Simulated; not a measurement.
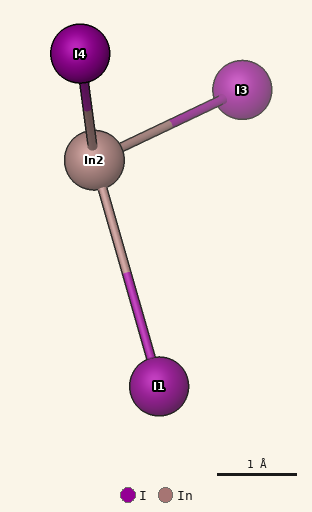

InI₃ (coarse preliminary run), before the relaxation. A ball-and-stick model, seen from a free direction.

The start comes from a force field.

Method: RKS PBE-D4/def2-SVP.

Input file:
```yaml
crystal:
  periodic: [false, false, false]
  atoms:
    - {symbol: I, position_ang: [-0.035800, 0.507800, 2.681600]}
    - {symbol: In, position_ang: [-0.568100, -0.375600, -0.185100]}
    - {symbol: I, position_ang: [1.566100, -2.230700, -0.809800]}
    - {symbol: I, position_ang: [-0.906700, 2.038200, -1.707000]}
basis:
  gaussian: {orbitals: def2-SVP}
hamiltonian: {xc: pbe, dispersion: d4}
relax: {f_tol: 0.03, max_steps: 200}
```

Command:
```bash
dft run in.yaml --threads 4 --pin off --events-out ev --progress --plain --max-ram 10444MiB
```

### What does the optimiser find from here?

The energy falls by 94.8 kJ/mol in 4 geometry steps. The largest force component goes from 1.5 to 0.011 eV/Å. The atom that moves furthest after the best rigid fit is In2 (0.70 Å). Largest moves by element: In 0.70 Å, I 0.30 Å. Near-neighbour distances that change, for instance: I1–In2 3.047 → 2.683 Å, In2–I3 2.896 → 2.684 Å, In2–I4 2.874 → 2.683 Å. Among the angles between lasting bonds that change: I1–In2–I3 105.1° → 119.8°, I1–In2–I4 106.0° → 119.9°.

Step by step:

| step | E − E(0), kJ/mol | largest force component, eV/Å |
| --- | --- | --- |
| 0 | 0.00 | 1.4691 |
| 1 | -55.68 | 0.9371 |
| 2 | -81.34 | 0.6392 |
| 3 | -92.80 | 0.2583 |
| 4 | -94.83 | 0.0109 |

The structure at the end:

```xyz
4

I    -0.2299    0.3927    2.6320
In    0.0084   -0.0179   -0.0086
I     1.2868   -2.1995   -0.9075
I    -1.0098    1.7645   -1.7362
```

After the run, drawn alike:

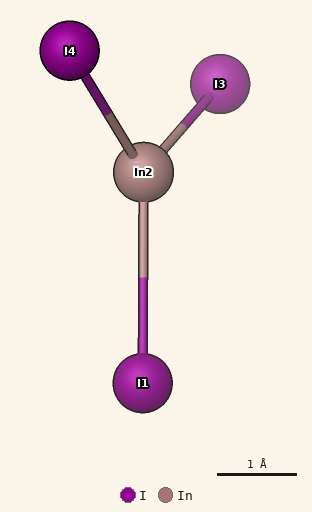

Cost: a run of the calculation behind this (4 atoms in its input) took 9 s on 4 threads of Intel Xeon at 2.7 GHz. The host was shared, so the time is rough. The program was a development build.
